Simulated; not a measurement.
# Calculations on H₂O and related structures

Part 1: Relaxation

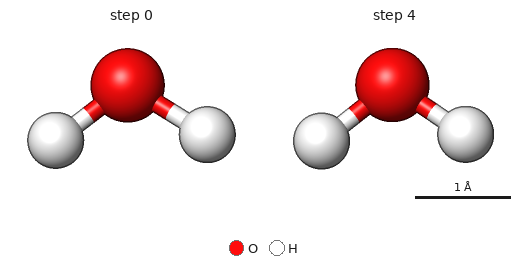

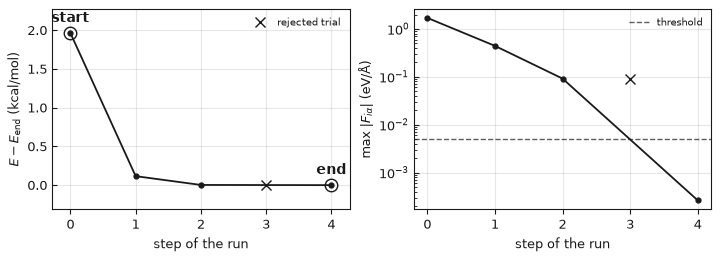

First and last geometry of a relaxation of H2O, with the history of the run. The picture is a ball-and-stick view, seen at a tilt.

It is one of the separated products of a reaction.

All numbers below come from RKS PBE0-D4/def2-TZVP. (force threshold 0.005 eV/Å; at most 200 steps)

Did the run converge, and what did it change?

It converged. After 3 accepted moves (4 points after the start) the energy has fallen by 1.96 kcal/mol. Largest force component: 1.7 eV/Å at the start, 0.00026 eV/Å at the end. The line search rejected the trial step at point 3 of the run, counted from 0. The largest move after the best rigid fit is that of an H atom, 0.049 Å. Largest moves by element: H 0.049 Å, O 0.019 Å. Near-neighbour distances that change, for instance: H–O 1.016 → 0.960 Å. Bond angles that change, for instance: H–O–H 108.2° → 105.1°.

```json
{"step": "0", "E − E(0), kcal/mol": "0.00", "largest force component, eV/Å": "1.7070", "note": ""}
{"step": "1", "E − E(0), kcal/mol": "-1.85", "largest force component, eV/Å": "0.4441", "note": ""}
{"step": "2", "E − E(0), kcal/mol": "-1.96", "largest force component, eV/Å": "0.0920", "note": ""}
{"step": "3", "E − E(0), kcal/mol": "-1.96", "largest force component, eV/Å": "0.0894", "note": "rejected"}
{"step": "4", "E − E(0), kcal/mol": "-1.96", "largest force component, eV/Å": "0.0003", "note": ""}
```

Part 2: Relaxation

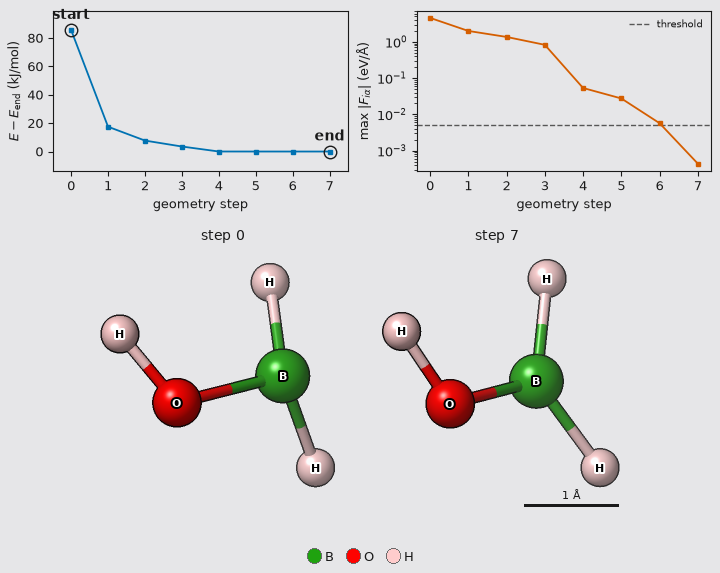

First and last geometry of a relaxation of BH₃O, with the history of the run. A ball-and-stick model, seen from a free direction.

Theory: RKS PBE0-D4/def2-TZVP. (force threshold 0.005 eV/Å; at most 200 steps)

**What do the curves and the structures tell?**

It converged. Over 7 geometry steps the energy falls by 85.6 kJ/mol. Largest force component: 4.6 eV/Å at the start, 0.00044 eV/Å at the end. The atom that moves furthest after the best rigid fit is the B atom (0.28 Å). Largest moves by element: B 0.28 Å, H 0.17 Å, O 0.09 Å. Near-neighbour distances that change, for instance: B–O 1.460 → 1.348 Å, B–H 1.215 → 1.196 Å, H–O 0.956 → 0.961 Å. Bond angles that change, for instance: H–B–H 114.0° → 122.6°, O–B–H 114.4° → 120.6°, O–B–H 112.0° → 116.8°. The run took of the order of 10 core-seconds on a shared host.

| step | E − E(0), kJ/mol | largest force component, eV/Å |
| --- | --- | --- |
| 0 | 0.00 | 4.5790 |
| 1 | -68.15 | 1.9980 |
| 2 | -77.91 | 1.3660 |
| 3 | -82.10 | 0.8277 |
| 4 | -85.62 | 0.0534 |
| 5 | -85.63 | 0.0275 |
| 6 | -85.64 | 0.0057 |
| 7 | -85.64 | 0.0004 |

Part 3: Reaction

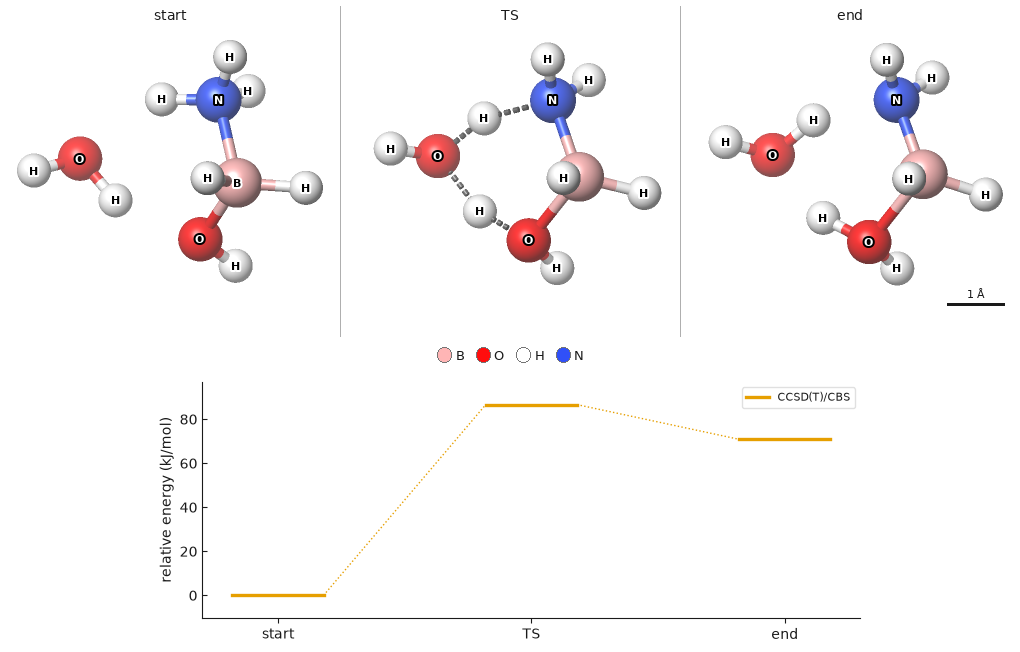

A reaction step of BNH₈O₂, with its energy diagram. A ball-and-stick model, seen at a tilt. Dashed sticks mark bonds that form or break.

Stationary points at PBE0-D4/def2-TZVP, single-point energies with CCSD(T)/CBS (def2-TZVPP where no basis is named). The energies are electronic, without zero-point or thermal terms, and both ends are the minima reached downhill from the saddle, with any fragments still in contact. CCSD(T)/CBS stands for a frozen-core estimate: MP2 correlation extrapolated from def2-TZVPP and def2-QZVPP, CCSD(T) minus MP2 from the smaller set.

### What happens, and what does it cost?

From the start over the saddle to the end, bonds form: H–O (1.74 → 1.11 → 1.02 Å), H–O (1.90 → 1.14 → 1.02 Å). Bonds break: H–N (1.03 → 1.38 → 1.68 Å), H–O (0.98 → 1.32 → 1.55 Å). The saddle has one imaginary mode, 859i cm⁻¹. With CCSD(T)/CBS the barrier is 86.6 kJ/mol from the start and 15.8 kJ/mol from the end, and the end lies 70.9 kJ/mol above the start.
